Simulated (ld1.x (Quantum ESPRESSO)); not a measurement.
**Pseudopotential generation for K: PAW, PBEsol**

Task: generate the file, and judge it by its errors in other configurations, its logarithmic derivatives, its ghosts and its cutoff.

Program: ld1.x (Quantum ESPRESSO) 7.5. Reference atom: PBEsol, scalar-relativistic, spherical and spin-unpolarised. All values are calculated.

## Step 1: The atom and the settings

Typed settings, in words:

| Item | Value |
| --- | --- |
| element | potassium (K, Z = 19) |
| type | PAW |
| frozen core | [Ne] |
| valence charge | 9 |
| reference configuration | 3s2 3p6 3d1 4s0 4p0 |
| partial waves | 3s (bound): rcut 2.35, rcutus 2.55 bohr; 4s (bound, empty): rcut 2.35, rcutus 2.55 bohr; 3p (bound): rcut 2.65, rcutus 2.95 bohr; 4p (bound, empty): rcut 2.65, rcutus 2.95 bohr; 3d (bound): rcut 3.50, rcutus 4.30 bohr; 3d channel at 0.45 Ry: rcut 3.50, rcutus 4.30 bohr |
| local potential | all-electron potential smoothed inside 2.80 bohr (lloc = -1) |
| core correction | Bessel-smoothed model core, default radius (core density twice the valence density) |
| augmentation charge | PSQ, inside the norm-conserving radii |

An earlier all-electron run gives the scale for the radii.

All-electron outer shells of the reference configuration (PBEsol, scalar-relativistic, ld1.x):

```tsv
shell	level (eV)	outermost node (bohr)	outermost maximum (bohr)
2s	-354.46	0.11	0.32
2p	-281.51	–	0.26
3s	-36.83	0.48	1.08
3p	-20.37	0.45	1.15
4s	-3.01	1.58	3.83
4p	-1.47	1.86	6.16
3d	-0.63	–	7.91
```

## Step 2: Generation

K.in reads:

```
 &input
   title='K', zed=19., rel=1, dft='PBESOL', iswitch=3,
   config='[Ar] 3d1 4s0 4p0',
   nld=3, rlderiv=4.65, eminld=-5.0, emaxld=5.0, deld=0.02
 /
 &inputp
   pseudotype=3, lpaw=.true., tm=.true., lloc=-1, rcloc=2.80,
   nlcc=.true., new_core_ps=.true.,
   which_augfun='PSQ', rmatch_augfun_nc=.true.,
   file_pseudopw='K.UPF', file_wfcaegen='ae.wfc', file_wfcncgen='nc.wfc', file_beta='beta', file_chi='chi', file_wfcusgen='us.wfc'
 /
6
3S  1  0   2.00   0.00  2.35  2.55  0.0
4S  2  0   0.00   0.00  2.35  2.55  0.0
3P  2  1   6.00   0.00  2.65  2.95  0.0
4P  3  1   0.00   0.00  2.65  2.95  0.0
3D  3  2   1.00   0.00  3.50  4.30  0.0
3D  3  2   0.00   0.45  3.50  4.30  0.0
 &test
   configts(1)='3s2 3p6 3d1 4s0 4p0'
 /
```

The run is started by

```bash
$ ld1.x < K.in > K.out
```

What the program wrote to K.out (without the banner and most projector matrices):

```text
     Program LD1 v.7.5
     --------------------------- All-electron run ----------------------------

     K
     scalar relativistic calculation

     atomic number is 19.00
     dft =PBESOL   lsd =0 sic =0 latt =0  beta=0.20 tr2=1.0E-14
     Exchange-correlation= PBESOL
                           (   1   4  10   8   0   0   0)
     mesh =1165 r(mesh) = 100.03909 a.u. xmin = -7.00 dx = 0.01250
     1 Ry =  13.60569312 eV, c = 137.03599908

     n l     nl                  e(Ry)          e(Ha)          e(eV)
     1 0     1S 1( 2.00)      -258.6351      -129.3175     -3518.9096
     2 0     2S 1( 2.00)       -26.0523       -13.0261      -354.4591
     2 1     2P 1( 6.00)       -20.6904       -10.3452      -281.5075
     3 0     3S 1( 2.00)        -2.7070        -1.3535       -36.8305
     3 1     3P 1( 6.00)        -1.4968        -0.7484       -20.3645
     3 2     3D 1( 1.00)        -0.0461        -0.0230        -0.6271
     4 0     4S 1( 0.00)        -0.2215        -0.1107        -3.0130
     4 1     4P 1( 0.00)        -0.1081        -0.0540        -1.4702

     final scf error:  4.0E-16 reached in  38 iterations

     Etot =   -1202.393223 Ry,    -601.196612 Ha,  -16359.393212 eV

     Ekin =    1209.416773 Ry,     604.708386 Ha,   16454.953470 eV
     Encl =   -2861.163049 Ry,   -1430.581525 Ha,  -38928.106422 eV
     Eh   =     514.364307 Ry,     257.182154 Ha,    6998.282915 eV
     Exc  =     -65.011254 Ry,     -32.505627 Ha,    -884.523174 eV

     normalization and overlap integrals

     s(1S/1S) =  1.000000  <r> =   0.0811  <r2> =    0.0089  r(max) =   0.0533
     s(2S/2S) =  1.000000  <r> =   0.3881  <r2> =    0.1786  r(max) =   0.3184
     s(2P/2P) =  1.000000  <r> =   0.3508  <r2> =    0.1526  r(max) =   0.2640
     s(3S/3S) =  1.000000  <r> =   1.2700  <r2> =    1.8687  r(max) =   1.0839
     s(3P/3P) =  1.000000  <r> =   1.4336  <r2> =    2.4422  r(max) =   1.1538
     s(3D/3D) =  1.000000  <r> =   8.3404  <r2> =   88.0983  r(max) =   7.9095
     s(4S/4S) =  1.000000  <r> =   4.9282  <r2> =   28.4150  r(max) =   3.8308
     s(4P/4P) =  1.000000  <r> =   7.3340  <r2> =   62.1960  r(max) =   6.1599

     ------------------------ End of All-electron run ------------------------

     --------------------- Generating PAW atomic setup --------------------

      Generating local potential from pseudized AE potential:
      Matching radius rcloc =   2.8000

      Local pseudo, rcloc= 2.803 Estimated cut-off energy=     3.08 Ry

      Computing core charge for nlcc:

       r > 0.66 : true rho core
      Core charge pseudized with two Bessel functions
      Integrated core pseudo-charge :   5.68
      Wfc-us  3S rcutus= 2.536  Estimated cut-off energy=     8.73 Ry
      Wfc-us  4S rcutus= 2.536  Estimated cut-off energy=    18.11 Ry
      Wfc-us  3P rcutus= 2.946  Estimated cut-off energy=     9.97 Ry
      Wfc-us  4P rcutus= 2.946  Estimated cut-off energy=    18.99 Ry
      Wfc-us  3D rcutus= 4.287  Estimated cut-off energy=     5.96 Ry
      Wfc-us  3D rcutus= 4.287  Estimated cut-off energy=    11.82 Ry

     Required augmentation: PSQ   radius:    4.300000

     Q pseudized with Bessel functions
     Expected ecutrho=      46.7975 due to l1=  0   l2=  2

     Estimated PAW energy = -111.119434 Ryd

     The PAW screened D coefficients
    -1.38305     0.26644     0.00000     0.00000     0.00000     0.00000
     0.26644    -0.04678     0.00000     0.00000     0.00000     0.00000
     0.00000     0.00000    -1.38163    -0.10155     0.00000     0.00000
     0.00000     0.00000    -0.10155    -0.26938     0.00000     0.00000
     0.00000     0.00000     0.00000     0.00000    -0.02594    -0.02525
     0.00000     0.00000     0.00000     0.00000    -0.02525    -0.67356

     The PAW descreened D coefficients (US)
    -0.40694    -0.57241     0.00000     0.00000     0.00000     0.00000
    -0.57241    -0.67311     0.00000     0.00000     0.00000     0.00000
     0.00000     0.00000     0.67465    -0.34564     0.00000     0.00000
     0.00000     0.00000    -0.34564    -0.78630     0.00000     0.00000
     0.00000     0.00000     0.00000     0.00000     0.28313     0.28674
     0.00000     0.00000     0.00000     0.00000     0.28674    -2.06994

     ------------------- End of pseudopotential generation -------------------

     [... the all-electron block is printed once more ...]


     Computing logarithmic derivative in   4.64983
     Computing logarithmic derivative in   4.64983
     Computing the partial wave expansion
     R is outside the sphere for l=    0 j= 0.00
     R is outside the sphere for l=    0 j= 0.00
     R is outside the sphere for l=    1 j= 0.00
     R is outside the sphere for l=    1 j= 0.00
     R is outside the sphere for l=    2 j= 0.00
     R is outside the sphere for l=    2 j= 0.00

     ---------------------- Testing the pseudopotential ----------------------

     K
     scalar relativistic calculation

     atomic number is 19.00   valence charge is  9.00
     dft = SLA  PW   PSX  PSC   lsd =0 sic =0 latt =0  beta=0.20 tr2=1.0E-14
     mesh =1165 r(mesh) = 100.03909 xmin = -7.00 dx = 0.01250

     n l     nl             e AE (Ry)        e PS (Ry)    De AE-PS (Ry)
     1 0     3S   1( 2.00)       -2.70699       -2.70699       -0.00000
     2 1     3P   1( 6.00)       -1.49676       -1.49676       -0.00000
     3 2     3D   1( 1.00)       -0.04609       -0.04609       -0.00000
     2 0     4S   1( 0.00)       -0.22145       -0.22145        0.00000
     3 1     4P   1( 0.00)       -0.10806       -0.10806       -0.00000

     eps = 7.5E-15  iter =  3

     Etot =   -1202.393223 Ry,    -601.196612 Ha,  -16359.393212 eV
     Etotps =  -111.119432 Ry,     -55.559716 Ha,   -1511.856891 eV

     Ekin =      69.660427 Ry,      34.830214 Ha,     947.778394 eV
     Encl =    -160.335452 Ry,     -80.167726 Ha,   -2181.474953 eV
     Ehrt =      44.566848 Ry,      22.283424 Ha,     606.362859 eV
     Ecxc =     -65.011255 Ry,     -32.505628 Ha,    -884.523192 eV
     (Ecc =     -16.803040 Ry,      -8.401520 Ha,    -228.617012 eV)

     ---------------------- End of pseudopotential test ----------------------
```

Wall time 1.6 s (1 thread, shared host). This counts the later configuration tests of the new file too.

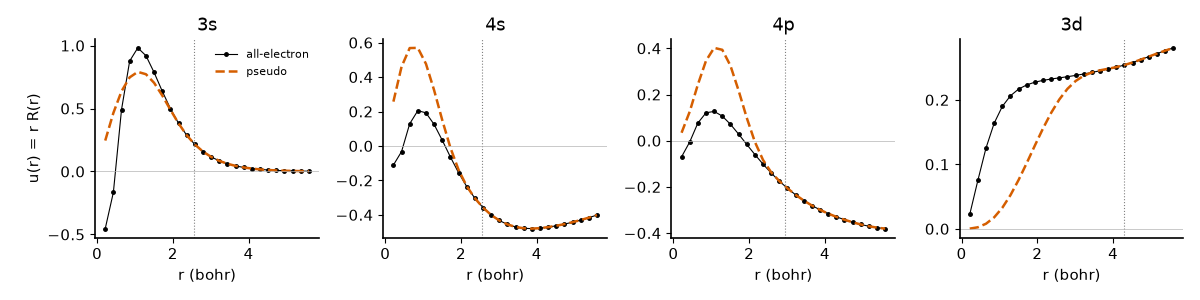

Bound waves of the atom and their pseudo partners (3s, 4s, 4p, 3d), with the matching radii dotted. The curves join 26 sampled radii, too few to resolve the innermost nodes.

## Step 3: Testing the new file in other configurations

K.test.in reads:

```
 &input
   title='K', zed=19., rel=1, dft='PBESOL', iswitch=2,
   config='[Ar] 3d1 4s0 4p0'
 /
 &test
   file_pseudo='K.UPF', nconf=8,
   configts(1)='3s2 3p6 3d1 4s0 4p0',
   configts(2)='3s2 3p6 3d0 4s1 4p0',
   configts(3)='3s2 3p6 3d0 4s0 4p0',
   configts(4)='3s2 3p6 3d0 4s0.5 4p0',
   configts(5)='3s1 3p6 3d0 4s1 4p0',
   configts(6)='3s2 3p6 3d0 4s0 4p1',
   configts(7)='3s2 3p5 3d0 4s1 4p0',
   configts(8)='3s2 3p6 3d0.5 4s0.5 4p0'
 /
```

The run is started by

```bash
$ ld1.x < K.test.in > K.test.out
```

K.test.out, the pseudopotential blocks:

```text
     ---------------------- Testing the pseudopotential ----------------------

     K
     scalar relativistic calculation

     atomic number is 19.00   valence charge is  9.00
     dft =SLA  PW   PSX  PSC   lsd =0 sic =0 latt =0  beta=0.20 tr2=1.0E-14
     mesh =1165 r(mesh) = 100.03909 xmin = -7.00 dx = 0.01250

     n l     nl             e AE (Ry)        e PS (Ry)    De AE-PS (Ry)
     1 0     3S   1( 2.00)       -2.70699       -2.70699       -0.00000
     2 1     3P   1( 6.00)       -1.49676       -1.49676       -0.00000
     3 2     3D   1( 1.00)       -0.04609       -0.04609       -0.00000
     2 0     4S   1( 0.00)       -0.22145       -0.22145        0.00000
     3 1     4P   1( 0.00)       -0.10806       -0.10806       -0.00000

     eps = 7.5E-15  iter =  3

     Etot =   -1202.393224 Ry,    -601.196612 Ha,  -16359.393222 eV
     Etotps =  -111.119432 Ry,     -55.559716 Ha,   -1511.856892 eV

     Ekin =      69.660427 Ry,      34.830214 Ha,     947.778393 eV
     Encl =    -160.335452 Ry,     -80.167726 Ha,   -2181.474952 eV
     Ehrt =      44.566848 Ry,      22.283424 Ha,     606.362858 eV
     Ecxc =     -65.011255 Ry,     -32.505628 Ha,    -884.523192 eV
     (Ecc =     -16.803040 Ry,      -8.401520 Ha,    -228.617012 eV)

     ---------------------- End of pseudopotential test ----------------------

     ---------------------- Testing the pseudopotential ----------------------

     K
     [...]
     n l     nl             e AE (Ry)        e PS (Ry)    De AE-PS (Ry)
     1 0     3S   1( 2.00)       -2.59207       -2.59282        0.00075
     2 1     3P   1( 6.00)       -1.38156       -1.38209        0.00053
     3 2     3D   1( 0.00)        0.00000        0.00000        0.00000
     2 0     4S   1( 1.00)       -0.16913       -0.16928        0.00015
     3 1     4P   1( 0.00)       -0.05841       -0.05831       -0.00010

     eps = 1.3E-15  iter = 16

     Etot =   -1202.570258 Ry,    -601.285129 Ha,  -16361.801890 eV
     Etotps =  -111.296574 Ry,     -55.648287 Ha,   -1514.267028 eV
     dEtot_ae =      -0.177034 Ry
     dEtot_ps =      -0.177142 Ry,   Delta E=       0.000108 Ry

     [...]
     ---------------------- End of pseudopotential test ----------------------

     ---------------------- Testing the pseudopotential ----------------------

     K
     [...]
     n l     nl             e AE (Ry)        e PS (Ry)    De AE-PS (Ry)
     1 0     3S   1( 2.00)       -3.03828       -3.03785       -0.00043
     2 1     3P   1( 6.00)       -1.82492       -1.82459       -0.00033
     3 2     3D   1( 0.00)       -0.27422       -0.27448        0.00026
     2 0     4S   1( 0.00)       -0.44603       -0.44597       -0.00007
     3 1     4P   1( 0.00)       -0.26939       -0.26957        0.00019

     eps = 3.0E-16  iter =  7

     Etot =   -1202.260299 Ry,    -601.130150 Ha,  -16357.584684 eV
     Etotps =  -110.986537 Ry,     -55.493269 Ha,   -1510.048769 eV
     dEtot_ae =       0.132925 Ry
     dEtot_ps =       0.132895 Ry,   Delta E=       0.000031 Ry

     [...]
     ---------------------- End of pseudopotential test ----------------------

     ---------------------- Testing the pseudopotential ----------------------

     K
     [...]
     n l     nl             e AE (Ry)        e PS (Ry)    De AE-PS (Ry)
     1 0     3S   1( 2.00)       -2.79864       -2.79895        0.00031
     2 1     3P   1( 6.00)       -1.58723       -1.58746        0.00023
     3 2     3D   1( 0.00)       -0.10905       -0.10910        0.00006
     2 0     4S   1( 0.50)       -0.30858       -0.30867        0.00009
     3 1     4P   1( 0.00)       -0.17176       -0.17174       -0.00002

     eps = 9.3E-15  iter =  8

     Etot =   -1202.451145 Ry,    -601.225572 Ha,  -16360.181272 eV
     Etotps =  -111.177386 Ry,     -55.588693 Ha,   -1512.645401 eV
     dEtot_ae =      -0.057921 Ry
     dEtot_ps =      -0.057954 Ry,   Delta E=       0.000034 Ry

     [...]
     ---------------------- End of pseudopotential test ----------------------
```

4 tests gave no usable energy difference (3s1 3p6 3d0 4s1 4p0; 3s2 3p6 3d0 4s0 4p1; 3s2 3p5 3d0 4s1 4p0; 3s2 3p6 3d0.5 4s0.5 4p0); the test run stopped with "negative rho".

Excitation and ionisation energies from 3s2 3p6 3d1 4s0 4p0, with the error of the potential.

```csv
valence configuration,charge,ΔE all-electron (eV),error AE − PS (meV)
3s2 3p6 3d0 4s1 4p0,0,-2.409,+1.5
3s2 3p6 3d0 4s0 4p0,+1,1.809,+0.4
3s2 3p6 3d0 4s0.5 4p0,+0.5,-0.788,+0.5
```

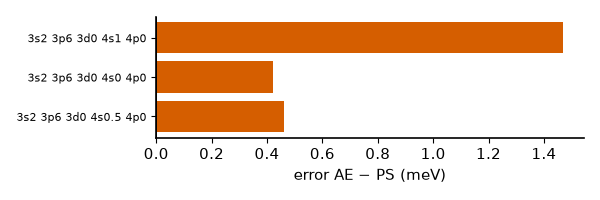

Error of the potential in each test configuration.

## Step 4: Scattering by logarithmic derivatives

Taken from the files of the generation run. The phase is arctan(r·u′/u) with u = r·R, unwrapped, with energies in Ry. A pole is an energy at which the radial function vanishes at the test radius. The pseudo phase is shifted by a multiple of π to meet the all-electron one at the reference energy. Levels narrower than the energy grid can be missing from the poles. The last column is the largest difference on the grid between −1 and +1 Ry.

| channel | radius (bohr) | reference (Ry) | poles AE | poles PS | window around the reference with phases within 0.05 rad (Ry) | largest difference near zero (rad) |
| --- | --- | --- | --- | --- | --- | --- |
| s | 4.65 | -0.22 | 0.24, 2.68 | 0.24, 2.41 | below 1.0 | 0.031 |
| p | 4.65 | -0.11 | 0.66, 3.16 | 0.65, 2.76 | below 1.3 | 0.012 |
| d | 4.65 | -0.05 | 0.15, 1.48, 3.92 | 0.15, 1.20, 4.77 | below 0.6 | 0.144 |

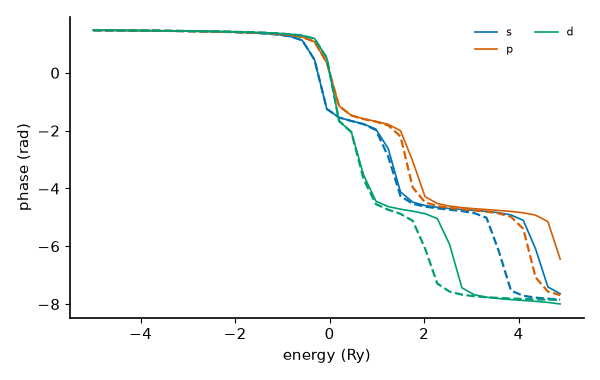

Phases by channel: all-electron solid, pseudo dashed.

## Step 5: Plane-wave convergence, by spherical Bessel functions

This step uses the generator's waves and projectors in a separate script. Basis: spherical Bessel functions vanishing at 20 bohr, q² up to the cutoff; potential fixed at the reference.

All-electron valence levels (Ry): 3s -2.7070, 4s -0.2215, 3p -1.4968, 4p -0.1081, 3d -0.0461. The lowest levels of each channel (Ry) by cutoff; the last column sums, over occupied levels, occupation times the distance from the level at 400 Ry. A positive value at high cutoff is not a bound level.

```
cutoff (Ry)     s #1     s #2     p #1     p #2     d #1    f #1  Σ f·Δε (mRy)
          8  -2.7062  -0.2009  -1.4955  -0.0959  -0.0445  0.0336           8.9
         10  -2.7067  -0.2101  -1.4965  -0.0984  -0.0445  0.0336           1.8
         12  -2.7068  -0.2178  -1.4966  -0.1029  -0.0445  0.0336           1.5
         15  -2.7069  -0.2208  -1.4967  -0.1074  -0.0445  0.0336           0.4
         18  -2.7070  -0.2213  -1.4967  -0.1076  -0.0445  0.0336           0.2
         21  -2.7070  -0.2213  -1.4967  -0.1076  -0.0445  0.0336           0.2
        400  -2.7070  -0.2215  -1.4968  -0.1078  -0.0445  0.0336           0.0
```

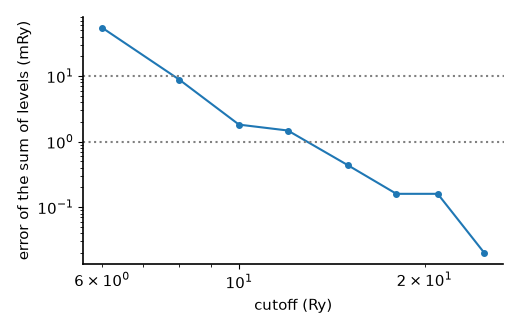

Occupation-weighted error of the valence levels against the cutoff; the dotted lines mark 10 and 1 mRy.

The sum stays within 10 mRy from 8 Ry and within 1 mRy from 15 Ry. The sum leaves out empty levels, which can need more. Ghost test: no level below the all-electron spectrum of its channel (s, p, d, f tested).

## Step 6: What came out

```
                                                quantity                                                 value
               cutoffs for 10 and 1 mRy, occupied levels                                        8 Ry and 15 Ry
                                            bound ghosts                                            none found
                            largest test error (AE − PS)  +1.5 meV, for 3s2 3p6 3d0 4s1 4p0 (4 tests unsolved)
largest phase difference near zero energy, channels read                                             0.144 rad
         lowest eigenvalue of the overlap (Bessel basis)                                             0.099 (p)
               density cutoff estimated by the generator                                                 47 Ry
```

What this shows: The worst unpolarised test, 3s2 3p6 3d0 4s1 4p0, is off by 1.5 meV on 2.4 eV; by total energies transferability rates as very good where solved. The test run broke off, so later configurations gave nothing; the verdict rests on few tests. It counts as soft on the atom at that tolerance, with 8 Ry needed at the looser tolerance. The slowest occupied level is 3p: taken alone it needs 10 Ry to come within 1 mRy, against 8 Ry for 3s. That counts occupied waves only; other projectors can need more. It is free of bound ghosts as far as tested. Near zero energy the largest phase difference among the channels read is 0.14 rad, in the d channel. These are tests on the free atom; a crystal test is still owed.
